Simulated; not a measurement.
Np¹³⁺ (Z = 93, 80 electrons); electrons: [Xe] 4f14 5d10 6s2. Computed with the in-house radial solver: scalar-relativistic Kohn-Sham, r2SCAN, spin-unpolarised, spherical densities, finite nucleus.

Wanted: the number of electrons inside radius r (solid) and the radial density 4πr²ρ (dashed).

The count levels off at 80 electrons. Half of them lie within 0.289 bohr, 90 % within 0.861 bohr and 99 % within 1.47 bohr. The radial density has minima at 0.0169, 0.0737 and 0.205 bohr, where the count stands at 1.8, 10.9 and 30.1; these part the shells that the density resolves.

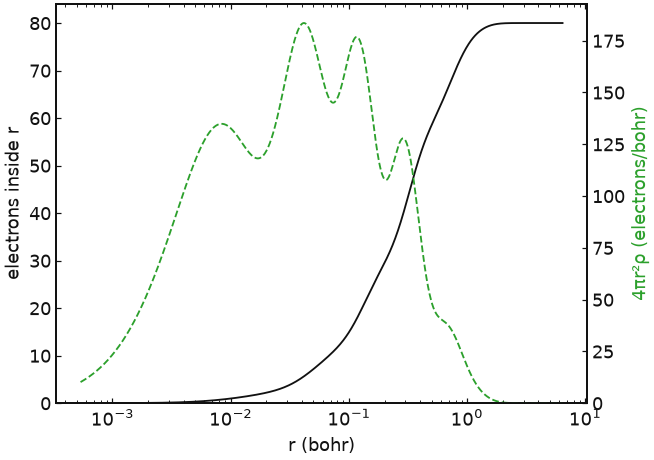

Time and hardware: the run behind this took 0.11 s (wall time) on one thread (processor not recorded).
